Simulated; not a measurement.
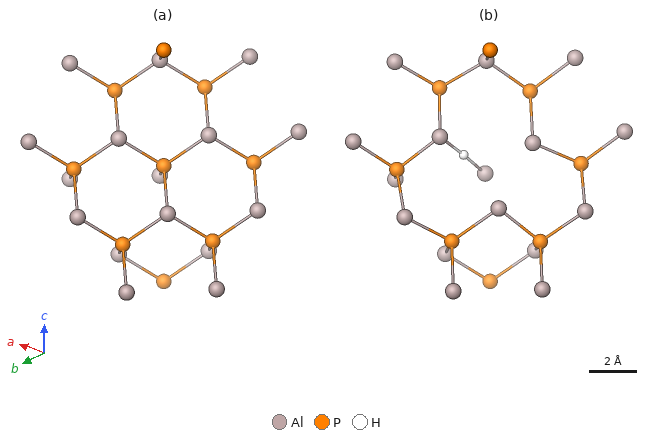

Left: perfect AlP. Right: the same region with one point defect, after relaxing the atoms in a supercell of 64 sites. A ball-and-stick model of the atoms within 6.0 Å of one point, in a slice 5.0 Å thick across the line of sight, seen from a free direction.

Theory: DFT, PBEsol, PAW, plane waves. Set-up: plane-wave cutoff 420 eV; k-point mesh 1 × 1 × 1; mesh shifted by (0.25, 0.25, 0.25); no spin polarisation. Fermi-Dirac smearing of 0.01 eV. The axes drawn are those of the host's conventional cell.

Q: Which defect is it?

A: A phosphorus atom is replaced by hydrogen.

The charge state of the cell is 0.

Q: What does the relaxation do around it?

A: In the host the P atom has 4 Al at 2.37 Å; the H atom ends with 2 Al at 1.70 to 1.90 Å. Of the host's atoms, an aluminium atom moves furthest from its site, by 0.34 Å. The H atom itself moves 1.33 Å from where it was put.

Timing: the run behind this (64 atoms in its input, 3 SCF iterations) needed 1.8 min of wall time on 7 threads of Arm Neoverse V2. The machine was shared, so the time is rough. The program was a development build.
